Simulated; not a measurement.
# KAl: one candidate of a structure search, part 2 of 3

Aim: relax a trial structure of KAl and see where it ends.

DFT PBE, scalar-relativistic, plane waves, PAW.

### Step 3. Relaxation on the finer mesh

The input, input.yaml:

```yaml
crystal:
  lattice:
    - [2.07950364, 1.20060199, 5.67301675]
    - [-2.07950364, 1.20060199, 5.67301675]
    - [0.0, -2.40120397, 5.67301675]
  atoms:
    - { symbol: K, position: [0.0, 0.0, 0.0] }
    - { symbol: Al, position: [0.5, 0.5, 0.5] }
basis:
  ecutwfc: 420
kpoints:
  mp_grid: { grid: [18, 18, 18] }
hamiltonian:
  xc: pbe
scf:
  occupations: { method: gaussian, width: 0.1 }
output:
  forces: true
  stress: true
  eigenvalues: true
  write_density: true
  write_potential: true
  elf: true
  volumetric_format: npy
relax:
  adjacent_minimum: "off"
  f_tol: 0.01
  max_steps: 80
  cell: { stress_tol: 0.05 }
```

On the command line:

```
$ dft run input.yaml --threads 1 --pin off --max-ram 2560MiB --backend cpu --events-out ev --progress --plain --runs-dir out
```

What it wrote:

```text
Warning: RAYON_NUM_THREADS=1 ignored (pool sized by the plan → 1); use --threads N
basis.fft_grid_basis auto: the FFT boxes are laid along the combinations [[1, -1, 0], [0, 1, 0], [0, -1, 1]] of the cell's own vectors, 4.159, 6.160 and 4.159 Å long. The dense box has 30×45×30 points. Along the cell's own vectors, as sized, it would have 45×45×45, 2.25 times as many. Of the 12 symmetry operations that the crystal satisfies within crystal.symmetry.tolerance (time reversal apart; of a slab, those that keep its plane) the dense box along the cell's own vectors carries 12, and the one as laid loses 8 of those. basis.fft_grid_basis: typed keeps the cell's own vectors: state it where this run's energies or levels are differenced outside the engine with another run's, or held beside a run that keeps those vectors. Those combinations have planes normal to reciprocal vector 3, as the cell's own vectors have. Each planar average written beside output.write_density, output.write_potential has a row for each plane of the box: 30. The volumetric files lie along those combinations, not along the cell's own vectors: a cube or XSF file states them, and fields.json those of NumPy files.
Engine: dft, x86_64-unknown-linux-gnu
Pseudopotentials: kind: paw
Pseudopotential: K, paw, valence charge 9, recommended cutoff 420 eV (normal), K.paw
Pseudopotential: Al, paw, valence charge 3, recommended cutoff 420 eV (normal), Al.paw
Functional definition: PBE
  parameter kappa = 0.804
  parameter beta = 0.06672455060314922
  exchange = pbe_x(kappa = kappa, mu = beta*pi^2/3)
  correlation = pbe_c(beta = beta)
Crystal: 2 atoms, lattice volume = 84.981 Å³
Basis set: ecut = 420 eV, 1639 PW (Γ), FFT grids on a1−a2, a2, −a2+a3, exchange–correlation on 60×90×60 points (8 copies of the dense FFT grid, shifted against one another)
Bands: 10, of which v1, the nominal top of the filled ones, is band 6 counted from 1 (5 counted from 0)
Symmetry: 12 space group operations
Space group: R-3m (ITA 166), of the structure as read, at distance tolerance 4.4e-5 Å
k-points: 580 of 5832
Non-local potential: K, projectors of the file, l = 0: 3, l = 1: 2, l = 2: 2
Non-local potential: Al, projectors of the file, l = 0: 2, l = 1: 2, l = 2: 1
PAW form: soft (Blöchl's): semilocal exchange-correlation on the pseudo side does not see the compensation charge
PAW one-centre angular grid: K, 110 points (default); XC on 64 Gauss nodes
PAW one-centre angular grid: Al, 110 points (default); XC on 64 Gauss nodes
Initial density: superposition of atomic densities (neutral atoms: chi_scale 0, normalization atom), corrected by the library's trained network
Initial wavefunctions: pseudopotential atomic-orbital guess
Functional: x = pbe(κ = 0.804, μ = 0.2195149727645171), c = pbe(β = 0.06672455060314922)
SCF iter   1: F=—  HF=-2073.961128 eV  |F-HF|=—  |Δ(HF+E_count)|=         —  Δρ=1.92e-3  dr2=6.81e-3  ethr=1.77e-3  ⟨swp⟩=6.6  Hψ=44022  notcnv=0
preconditioner: auto → Kerker (q_TF=auto, 1.969 Å⁻¹)  [metal: Δε(μ)=0.003 eV  Ē_g=4.851 eV  σ=0.100 eV  W_gap=0.01  n_scr=14 (ndim 8)  ℏωp=8.1 eV  f_vac=0.000  D(μ)=1.64/eV (n_scr^D=8)]
SCF iter   2: F=—  HF=-2073.960399 eV  |F-HF|=—  |Δ(HF+E_count)|=   7.29e-4  Δρ=1.05e-3  dr2=2.07e-3  ethr=5.68e-5  ⟨swp⟩=1.0  Hψ=10448  notcnv=0
SCF iter   3: F=—  HF=-2073.960225 eV  |F-HF|=—  |Δ(HF+E_count)|=   1.74e-4  Δρ=2.61e-4  dr2=1.49e-4  ethr=1.73e-5  ⟨swp⟩=1.1  Hψ=5921  notcnv=0
SCF iter   4: F=—  HF=-2073.960216 eV  |F-HF|=—  |Δ(HF+E_count)|=   8.31e-6  Δρ=7.17e-5  dr2=6.74e-6  ethr=1.25e-6  ⟨swp⟩=1.9  Hψ=6668  notcnv=0
SCF iter   5: F=—  HF=-2073.960230 eV  |F-HF|=—  |Δ(HF+E_count)|=   1.32e-5  Δρ=1.81e-5  dr2=3.71e-7  ethr=5.61e-8  ⟨swp⟩=2.9  Hψ=8854  notcnv=0
SCF iter   6: F=-2073.960230 eV  HF=-2073.960230 eV  |F-HF|=2.87e-8  |Δ(HF+E_count)|=   6.33e-8  Δρ=6.08e-6  dr2=8.47e-8  ethr=8.33e-10  ⟨swp⟩=8.8  Hψ=40042  notcnv=0
SCF 1 converged in 6 iterations: F = -2073.960230 eV  dr2 = 8.47e-8
relax step   1: F+E_penalty+E_count = -2073.96022957 eV  Δ(F+E_penalty+E_count) = +0.000e0 eV  max|allowed force component| = 3.435e-30 eV/Å  Δτ_max = 0.0000 Å  P = -1.308 GPa  Ω = 84.981 Å³  (6 SCF iters, dr2 threshold 1.00e-7 eV, accepted)
Crystal: 2 atoms, lattice volume = 81.900 Å³
Basis set: ecut = 420 eV, 1585 PW (Γ), FFT grids on a1−a2, a2, −a2+a3, exchange–correlation on 60×90×60 points (8 copies of the dense FFT grid, shifted against one another)
Initial density: handed on by an earlier stage of this run
Initial wavefunctions: those handed on with the density
iter 1 solved again at ethr=2.65e-6 eV; its pass at ethr=3.10e-3 eV (dr2=3.18e-4 eV) is discarded
SCF iter   1: F=—  HF=-2073.998878 eV  |F-HF|=—  |Δ(HF+E_count)|=         —  Δρ=4.79e-4  dr2=2.68e-4  ethr=2.65e-6  ⟨swp⟩=2.4  Hψ=54552  notcnv=0
preconditioner: auto → Kerker (q_TF=auto, 1.981 Å⁻¹)  [metal: Δε(μ)=0.001 eV  Ē_g=4.884 eV  σ=0.100 eV  W_gap=0.00  n_scr=14 (ndim 8)  ℏωp=8.2 eV  f_vac=0.000  D(μ)=1.63/eV (n_scr^D=8)]
SCF iter   2: F=—  HF=-2073.998916 eV  |F-HF|=—  |Δ(HF+E_count)|=   3.80e-5  Δρ=3.22e-4  dr2=1.26e-4  ethr=2.23e-6  ⟨swp⟩=1.0  Hψ=5800  notcnv=0
SCF iter   3: F=—  HF=-2073.998963 eV  |F-HF|=—  |Δ(HF+E_count)|=   4.72e-5  Δρ=4.83e-5  dr2=6.80e-6  ethr=1.05e-6  ⟨swp⟩=1.6  Hψ=6306  notcnv=0
SCF iter   4: F=—  HF=-2073.998964 eV  |F-HF|=—  |Δ(HF+E_count)|=   8.97e-7  Δρ=1.43e-5  dr2=7.68e-7  ethr=5.67e-8  ⟨swp⟩=2.0  Hψ=6471  notcnv=0
SCF iter   5: F=-2073.998964 eV  HF=-2073.998964 eV  |F-HF|=6.58e-9  |Δ(HF+E_count)|=   1.19e-7  Δρ=3.36e-6  dr2=1.74e-8  ethr=1.67e-9  ⟨swp⟩=9.1  Hψ=39966  notcnv=0
SCF 2 converged in 5 iterations: F = -2073.998964 eV  dr2 = 1.74e-8
relax step   2: F+E_penalty+E_count = -2073.99896350 eV  Δ(F+E_penalty+E_count) = -3.873e-2 eV  max|allowed force component| = 5.259e-30 eV/Å  Δτ_max = 0.0000 Å  P = -1.179 GPa  Ω = 81.900 Å³  energy of the carried Pulay correction = +1.484e-4 eV  (5 SCF iters, dr2 threshold 2.00e-7 eV, accepted)
Crystal: 2 atoms, lattice volume = 74.981 Å³
Basis set: ecut = 420 eV, 1483 PW (Γ), FFT grids on a1−a2, a2, −a2+a3, exchange–correlation on 60×90×60 points (8 copies of the dense FFT grid, shifted against one another)
iter 1 solved again at ethr=1.53e-5 eV; its pass at ethr=3.10e-3 eV (dr2=1.84e-3 eV) is discarded
SCF iter   1: F=—  HF=-2074.086954 eV  |F-HF|=—  |Δ(HF+E_count)|=         —  Δρ=1.30e-3  dr2=1.85e-3  ethr=1.53e-5  ⟨swp⟩=2.0  Hψ=54523  notcnv=0
preconditioner: auto → Kerker (q_TF=auto, 2.010 Å⁻¹)  [metal: Δε(μ)=0.001 eV  Ē_g=5.020 eV  σ=0.100 eV  W_gap=0.01  n_scr=14 (ndim 8)  ℏωp=8.6 eV  f_vac=0.000  D(μ)=1.36/eV (n_scr^D=2)]
SCF iter   2: F=—  HF=-2074.087137 eV  |F-HF|=—  |Δ(HF+E_count)|=   1.83e-4  Δρ=8.84e-4  dr2=9.09e-4  ethr=1.53e-5  ⟨swp⟩=1.0  Hψ=5800  notcnv=0
SCF iter   3: F=—  HF=-2074.087340 eV  |F-HF|=—  |Δ(HF+E_count)|=   2.03e-4  Δρ=1.54e-4  dr2=5.86e-5  ethr=7.57e-6  ⟨swp⟩=1.5  Hψ=6134  notcnv=0
SCF iter   4: F=—  HF=-2074.087353 eV  |F-HF|=—  |Δ(HF+E_count)|=   1.36e-5  Δρ=4.22e-5  dr2=6.32e-6  ethr=4.88e-7  ⟨swp⟩=2.1  Hψ=7150  notcnv=0
SCF iter   5: F=-2074.087352 eV  HF=-2074.087352 eV  |F-HF|=3.48e-8  |Δ(HF+E_count)|=   1.03e-6  Δρ=8.31e-6  dr2=9.24e-8  ethr=1.67e-9  ⟨swp⟩=7.2  Hψ=40986  notcnv=0
SCF 3 converged in 5 iterations: F = -2074.087352 eV  dr2 = 9.24e-8
relax step   3: F+E_penalty+E_count = -2074.08735210 eV  Δ(F+E_penalty+E_count) = -8.839e-2 eV  max|allowed force component| = 1.052e-30 eV/Å  Δτ_max = 0.0000 Å  P = -0.845 GPa  Ω = 74.981 Å³  energy of the carried Pulay correction = +5.022e-4 eV  (5 SCF iters, dr2 threshold 2.00e-7 eV, accepted)
Crystal: 2 atoms, lattice volume = 68.724 Å³
Basis set: ecut = 420 eV, 1327 PW (Γ), FFT grids on a1−a2, a2, −a2+a3, exchange–correlation on 60×90×60 points (8 copies of the dense FFT grid, shifted against one another)
iter 1 solved again at ethr=2.05e-5 eV; its pass at ethr=3.10e-3 eV (dr2=2.45e-3 eV) is discarded
SCF iter   1: F=—  HF=-2074.159498 eV  |F-HF|=—  |Δ(HF+E_count)|=         —  Δρ=1.49e-3  dr2=2.43e-3  ethr=2.05e-5  ⟨swp⟩=1.9  Hψ=54701  notcnv=0
preconditioner: auto → none  [metal: Δε(μ)=0.007 eV  Ē_g=5.176 eV  σ=0.100 eV  W_gap=0.04  n_scr=8 (ndim 8)  ℏωp=9.0 eV  f_vac=0.000  D(μ)=1.36/eV (n_scr^D=2)]
SCF iter   2: F=—  HF=-2074.159601 eV  |F-HF|=—  |Δ(HF+E_count)|=   1.04e-4  Δρ=7.47e-4  dr2=5.60e-4  ethr=2.03e-5  ⟨swp⟩=1.5  Hψ=7035  notcnv=0
SCF iter   3: F=—  HF=-2074.159764 eV  |F-HF|=—  |Δ(HF+E_count)|=   1.63e-4  Δρ=1.90e-4  dr2=9.75e-5  ethr=4.67e-6  ⟨swp⟩=2.0  Hψ=7224  notcnv=0
SCF iter   4: F=—  HF=-2074.159750 eV  |F-HF|=—  |Δ(HF+E_count)|=   1.38e-5  Δρ=3.56e-5  dr2=1.11e-6  ethr=8.13e-7  ⟨swp⟩=2.5  Hψ=7755  notcnv=0
SCF iter   5: F=-2074.159751 eV  HF=-2074.159751 eV  |F-HF|=1.00e-7  |Δ(HF+E_count)|=   7.25e-7  Δρ=1.22e-5  dr2=6.57e-8  ethr=1.67e-9  ⟨swp⟩=9.8  Hψ=44452  notcnv=0
SCF 4 converged in 5 iterations: F = -2074.159751 eV  dr2 = 6.57e-8
relax step   4: F+E_penalty+E_count = -2074.15975111 eV  Δ(F+E_penalty+E_count) = -7.240e-2 eV  max|allowed force component| = 1.183e-30 eV/Å  Δτ_max = 0.0000 Å  P = -0.481 GPa  Ω = 68.724 Å³  energy of the carried Pulay correction = +8.492e-4 eV  (5 SCF iters, dr2 threshold 2.00e-7 eV, accepted)
Crystal: 2 atoms, lattice volume = 62.772 Å³
Basis set: ecut = 420 eV, 1239 PW (Γ), FFT grids on a1−a2, a2, −a2+a3, exchange–correlation on 60×90×60 points (8 copies of the dense FFT grid, shifted against one another)
iter 1 solved again at ethr=2.58e-5 eV; its pass at ethr=3.10e-3 eV (dr2=3.10e-3 eV) is discarded
SCF iter   1: F=—  HF=-2074.193018 eV  |F-HF|=—  |Δ(HF+E_count)|=         —  Δρ=1.72e-3  dr2=3.08e-3  ethr=2.58e-5  ⟨swp⟩=1.9  Hψ=53617  notcnv=0
preconditioner: auto → none  [metal: Δε(μ)=0.005 eV  Ē_g=5.355 eV  σ=0.100 eV  W_gap=0.03  n_scr=2 (ndim 8)  ℏωp=9.4 eV  f_vac=0.000  D(μ)=1.30/eV (n_scr^D=2)]
SCF iter   2: F=—  HF=-2074.192876 eV  |F-HF|=—  |Δ(HF+E_count)|=   1.42e-4  Δρ=8.38e-4  dr2=6.59e-4  ethr=2.57e-5  ⟨swp⟩=2.0  Hψ=8441  notcnv=0
SCF iter   3: F=—  HF=-2074.193027 eV  |F-HF|=—  |Δ(HF+E_count)|=   1.50e-4  Δρ=2.67e-4  dr2=2.49e-4  ethr=5.49e-6  ⟨swp⟩=2.0  Hψ=6698  notcnv=0
SCF iter   4: F=—  HF=-2074.192966 eV  |F-HF|=—  |Δ(HF+E_count)|=   6.08e-5  Δρ=5.88e-5  dr2=2.46e-6  ethr=2.08e-6  ⟨swp⟩=2.1  Hψ=6721  notcnv=0
SCF iter   5: F=—  HF=-2074.192974 eV  |F-HF|=—  |Δ(HF+E_count)|=   8.46e-6  Δρ=1.67e-5  dr2=9.75e-8  ethr=1.67e-9  ⟨swp⟩=7.0  Hψ=42717  notcnv=0
SCF iter   6: F=-2074.192975 eV  HF=-2074.192975 eV  |F-HF|=4.63e-9  |Δ(HF+E_count)|=   2.42e-7  Δρ=3.08e-6  dr2=6.94e-9  ethr=8.13e-10  ⟨swp⟩=5.1  Hψ=31017  notcnv=0
SCF 5 converged in 6 iterations: F = -2074.192975 eV  dr2 = 6.94e-9
relax step   5: F+E_penalty+E_count = -2074.19297469 eV  Δ(F+E_penalty+E_count) = -3.322e-2 eV  max|allowed force component| = 7.889e-31 eV/Å  Δτ_max = 0.0000 Å  P = +0.021 GPa  Ω = 62.772 Å³  energy of the carried Pulay correction = +1.207e-3 eV  (6 SCF iters, dr2 threshold 2.00e-7 eV, accepted)
Crystal: 2 atoms, lattice volume = 62.801 Å³
iter 1 solved again at ethr=7.86e-8 eV; its pass at ethr=3.10e-3 eV (dr2=9.43e-6 eV) is discarded
SCF iter   1: F=—  HF=-2074.193010 eV  |F-HF|=—  |Δ(HF+E_count)|=         —  Δρ=2.73e-5  dr2=5.94e-7  ethr=7.86e-8  ⟨swp⟩=2.3  Hψ=48167  notcnv=0
preconditioner: auto → none  [metal: Δε(μ)=0.003 eV  Ē_g=5.345 eV  σ=0.100 eV  W_gap=0.01  n_scr=2 (ndim 8)  ℏωp=9.4 eV  f_vac=0.000  D(μ)=1.30/eV (n_scr^D=2)]
SCF iter   2: F=—  HF=-2074.193015 eV  |F-HF|=—  |Δ(HF+E_count)|=   4.56e-6  Δρ=1.21e-5  dr2=1.14e-7  ethr=4.95e-9  ⟨swp⟩=2.5  Hψ=8331  notcnv=0
SCF iter   3: F=—  HF=-2074.193015 eV  |F-HF|=—  |Δ(HF+E_count)|=   3.49e-8  Δρ=5.14e-6  dr2=4.12e-8  ethr=2.16e-10  ⟨swp⟩=8.3  Hψ=35894  notcnv=0
SCF iter   4: F=-2074.193015 eV  HF=-2074.193015 eV  |F-HF|=4.56e-10  |Δ(HF+E_count)|=   4.53e-9  Δρ=1.23e-6  dr2=1.11e-9  ethr=2.16e-10  ⟨swp⟩=7.0  Hψ=26189  notcnv=0
SCF 6 converged in 4 iterations: F = -2074.193015 eV  dr2 = 1.11e-9
relax step   6: F+E_penalty+E_count = -2074.19301506 eV  Δ(F+E_penalty+E_count) = -4.037e-5 eV  max|allowed force component| = 3.944e-31 eV/Å  Δτ_max = 0.0000 Å  P = -0.012 GPa  Ω = 62.801 Å³  energy of the carried Pulay correction = +1.204e-3 eV  (4 SCF iters, dr2 threshold 2.60e-8 eV, accepted)
Basis set: ecut = 420 eV, 1239 PW (Γ), FFT grids on a1−a2, a2, −a2+a3, exchange–correlation on 48×90×48 points (8 copies of the dense FFT grid, shifted against one another)
Initial wavefunctions: pseudopotential atomic-orbital guess (no wavefunctions were taken with the density)
iter 1 solved again at ethr=6.27e-7 eV; its pass at ethr=3.10e-3 eV (dr2=7.52e-5 eV) is discarded
SCF iter   1: F=—  HF=-2074.192819 eV  |F-HF|=—  |Δ(HF+E_count)|=         —  Δρ=5.83e-5  dr2=2.24e-7  ethr=6.27e-7  ⟨swp⟩=2.6  Hψ=56898  notcnv=0
preconditioner: auto → none  [metal: Δε(μ)=0.002 eV  Ē_g=5.345 eV  σ=0.100 eV  W_gap=0.01  n_scr=2 (ndim 8)  ℏωp=9.4 eV  f_vac=0.000  D(μ)=1.30/eV (n_scr^D=2)]
SCF iter   2: F=—  HF=-2074.192834 eV  |F-HF|=—  |Δ(HF+E_count)|=   1.48e-5  Δρ=2.93e-5  dr2=5.79e-8  ethr=1.87e-9  ⟨swp⟩=2.0  Hψ=8744  notcnv=0
SCF iter   3: F=—  HF=-2074.192835 eV  |F-HF|=—  |Δ(HF+E_count)|=   8.68e-7  Δρ=4.14e-6  dr2=1.97e-8  ethr=4.83e-10  ⟨swp⟩=2.1  Hψ=8770  notcnv=0
SCF iter   4: F=—  HF=-2074.192835 eV  |F-HF|=—  |Δ(HF+E_count)|=   6.17e-9  Δρ=8.34e-7  dr2=5.50e-10  ethr=1.64e-10  ⟨swp⟩=2.4  Hψ=7443  notcnv=0
SCF iter   5: F=—  HF=-2074.192835 eV  |F-HF|=—  |Δ(HF+E_count)|=  5.78e-10  Δρ=2.60e-7  dr2=3.55e-11  ethr=4.58e-12  ⟨swp⟩=2.0  Hψ=6768  notcnv=0
SCF iter   6: F=-2074.192835 eV  HF=-2074.192835 eV  |F-HF|=1.36e-12  |Δ(HF+E_count)|=  6.46e-11  Δρ=3.94e-8  dr2=5.05e-13  ethr=1.00e-12  ⟨swp⟩=5.0  Hψ=21766  notcnv=0
SCF 7 converged in 6 iterations: F = -2074.192835 eV  dr2 = 5.05e-13
relax step   7: F+E_penalty+E_count = -2074.19283504 eV  Δ(F+E_penalty+E_count) = +1.800e-4 eV  max|allowed force component| = 1.972e-30 eV/Å  Δτ_max = 0.0000 Å  P = -0.014 GPa  Ω = 62.801 Å³  stress off target by 1.59e-2 GPa  SCF on the basis re-selected at this cell (its energy is not comparable with the rows above)  (6 SCF iters)
basis re-selected at this cell: Δ(F+E_penalty+E_count) = +1.800e-4 eV, ΔP = -0.002 GPa vs the last step (what re-selecting the basis moved, of the pressure what is left beyond the Pulay correction that the steps carried, after the strain that the cell walked since its last selection, with what the two solves' SCF thresholds leave and, on support functions, any second-order correction that the steps lacked; it is no measure of the basis error at this ecutwfc). The dense FFT grid was sized anew with the basis: this SCF ran on 24×45×24 points, the steps before it on 30×45×30, so part of this shift can come from that change (see relax.cell in the input reference). This SCF's stress stands 1.59e-2 GPa from its target on what of the cell is left free (relax.cell.stress_tol is 5.00e-2 GPa) and its largest allowed force component is 1.97e-30 eV/Å (relax.f_tol is 1.00e-2 eV/Å): within both
SCF converged after 6 iterations
Free energy (F): -2074.192835 eV
Harris-Foulkes:  -2074.192835 eV  (|F-HF|=1.36e-12)
Internal energy: -2074.186346 eV  (E = F + TS)
E sigma→0 (E₀):  -2074.189591 eV
Entropy (-TS):   -0.006489 eV (-3.244 meV/atom)
Fermi energy:    4.740835 eV
--- Per-component energies (eV) ---
  E_band       = -109.347391
  E_kinetic    = 272.566194
  E_local      = -689.254229  (includes V_loc(G=0)·N_el)
  E_nonlocal   = 23.989959
  E_hartree    = 253.152482
  E_xc         = -172.315597
  E_vxc        = -190.425699  (∫ρ·V_xc dr)
  E_paw        = -1249.033890  (= ΣΔE_a)
  E_vpaw       = -32.528580  (= ΣTr[D̂ρ^β])
  E_aug_tail   = -0.000005  (compensation charges beyond the density's cutoff)
  E_ewald      = -513.291261
  E_smearing   = -0.006489  (= −TS)
  E_closure    = -0.000000  (closes the sum)
  Σ components = -2074.192835   (vs F -2074.192835, Δ=0.00e0)
--- Forces (eV/Å), atoms counted from 1 ---
  atom   1  K      0.00000000    -0.00000000     0.00000000
  atom   2  Al     0.00000000     0.00000000    -0.00000000
  max |Σ_I F_I| component: 2.37e-30 eV/Å
--- Stress (GPa, compression-positive) ---
       -0.015895      -0.000000      -0.000000
       -0.000000      -0.015895       0.000000
       -0.000000       0.000000      -0.010634
  P = ⅓ Tr σ = -0.0141 GPa (-0.141 kbar)
--- Band table (eV; the first three rows and the last of 580) ---
  k-point 0: bands = ["-27.1624", "-10.5598", "-10.3359", "-10.3359", "-1.7792", "3.7278", "4.6589", "10.0224", "10.0224", "10.5194"]
  k-point 1: bands = ["-27.1590", "-10.5550", "-10.3623", "-10.3414", "-1.7264", "3.7412", "4.7526", "9.8778", "10.0866", "10.5458"]
  k-point 2: bands = ["-27.1491", "-10.5413", "-10.4373", "-10.3570", "-1.5689", "3.7906", "5.0173", "9.4669", "10.2637", "10.2758"]
  k-point 579: bands = ["-27.1624", "-10.5718", "-10.3360", "-10.3360", "-1.4466", "2.0568", "6.8674", "9.6216", "9.9078", "9.9078"]
--- Relaxed structure (6 steps of the walk, 6 accepted, 1 SCFs on fresh bases) ---
  F+E_penalty+E_count = -2074.19283504 eV   max|allowed force component| = 1.972e-30 eV/Å   (the final SCF, on the basis selected at the relaxed cell)
  cell:  # Å, volume = 62.8012 Å³
    - [1.7328493891471266, 1.0004610630629136, 6.037477144479707]
    - [-1.7328493891471266, 1.0004610630629136, 6.037477144479707]
    - [-8.034247184568541e-33, -2.0009221208046037, 6.03747714536148]
  atoms:
    - { symbol: K, position: [7.084953700115979e-35, -9.665316859041117e-35, -9.559863951757661e-36] }
    - { symbol: Al, position: [0.49999999999999994, 0.49999999999999994, 0.5] }
```

Run time: 6.3 min. Hardware: 1 thread of Intel Xeon at 2.50GHz (Skylake/Cascade Lake), shared host; peak memory 0.82 GiB.

Step by step:

```
step  E - E(step 1) (eV/cell)  largest force component (eV/Å)  pressure (GPa)  volume (Å³)
   1                   0.0000                          0.0000           -1.31        84.98
   2                  -0.0387                          0.0000           -1.18        81.90
   3                  -0.1271                          0.0000           -0.84        74.98
   4                  -0.1995                          0.0000           -0.48        68.72
   5                  -0.2327                          0.0000            0.02        62.77
   6                  -0.2328                          0.0000           -0.01        62.80
   7                  -0.2326                          0.0000           -0.01        62.80
```

Step 1 is the start. Step 7 repeats the geometry before it on a plane-wave basis chosen anew for that cell, so its energy need not be comparable with the rows above.

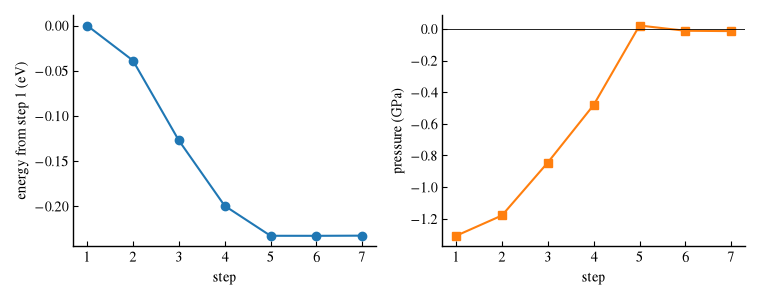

Energy and pressure along the relaxation.

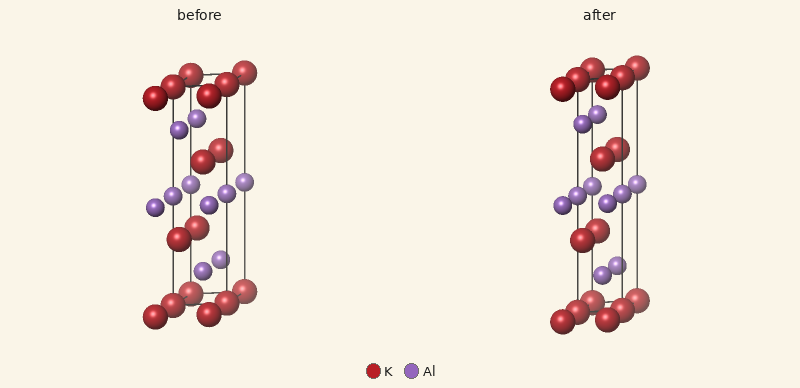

Before and after, at one scale.

Lengths and angles in the start's conventional setting:

|  | before | after | change |
| --- | --- | --- | --- |
| a (Å) | 4.159 | 3.466 | -16.7 % |
| b (Å) | 4.159 | 3.466 | -16.7 % |
| c (Å) | 17.019 | 18.112 | +6.4 % |
| volume (Å³/atom) | 42.49 | 31.40 | -26.1 % |
| shortest distance (Å) | 3.716 | 3.466 | -6.7 % |
| space group (0.01 Å) | R-3m | R-3m | same |

The run keeps the 12 symmetry operations of the start, so it could not have lowered the symmetry.

The maps below are laid out on this run's own conventional cell (a, b, c = 3.466, 3.466, 18.112 Å).

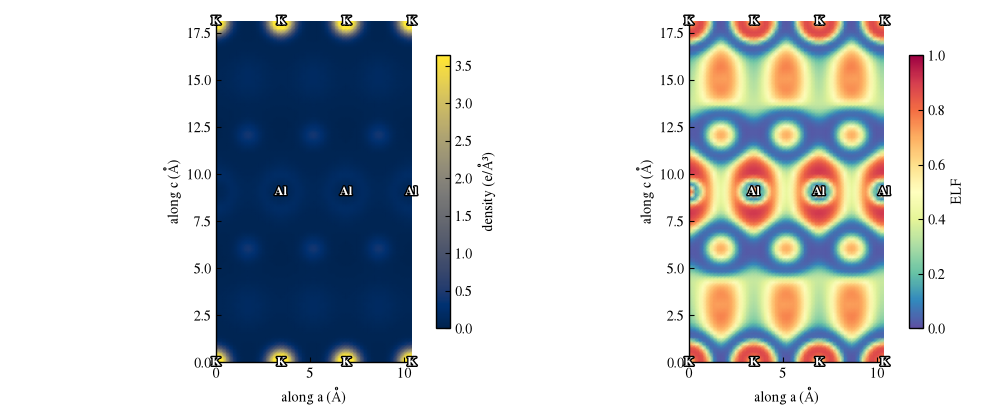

Density (left) and ELF (right) in a lattice plane of the grid's cell (edges 3.47 and 18.11 Å, at 0.000 of the third edge), which holds K and Al. Only atoms in the plane are labelled; the density scale stops at 3.64 e/Å³. Both are smooth fields of the valence electrons: close to the nuclei they are not physical.

Maxima of ELF outside the ion cores: 0.91 beside Al, off the lines to its neighbours, 1.2 Å from Al.

[end of part 2 of 3]
